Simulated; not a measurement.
# Electron bands of 1T-BiTeI monolayer

1T-BiTeI monolayer; a = 4.340 Å in the plane. These bands were taken from a PBE calculation by the program (a plane-wave cutoff of 420 eV and 12 × 12 × 1 k-points). Zero is the top of the valence band.

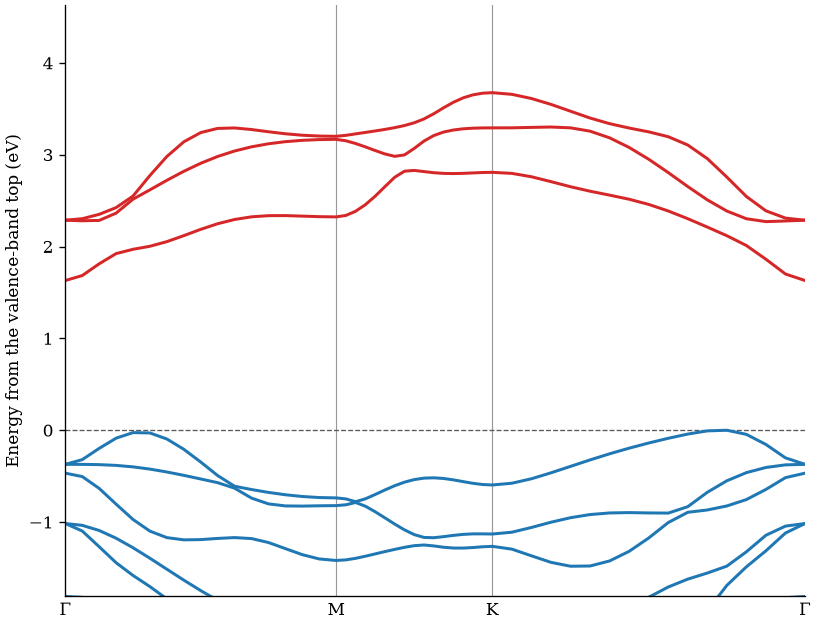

**Where on the path is the highest filled state?** Between Γ and K (about 25 % of the way from Γ).

**Where does the lowest empty state lie?** At Γ.

**Is the gap on this path direct, and how large is it?** Indirect, 1.63 eV; the smallest vertical gap is 2.00 eV.

Gaps from PBE tend to fall short of measured ones, often by a third or more. Spin–orbit coupling is left out.

Cost of the run (SCF, bands and DOS, PBE-D3(BJ), BiTeI, 3 atoms, k-mesh 12×12×1, cutoff 420 eV): 25 s of wall time on 2 threads of Arm Neoverse V1, shared host.
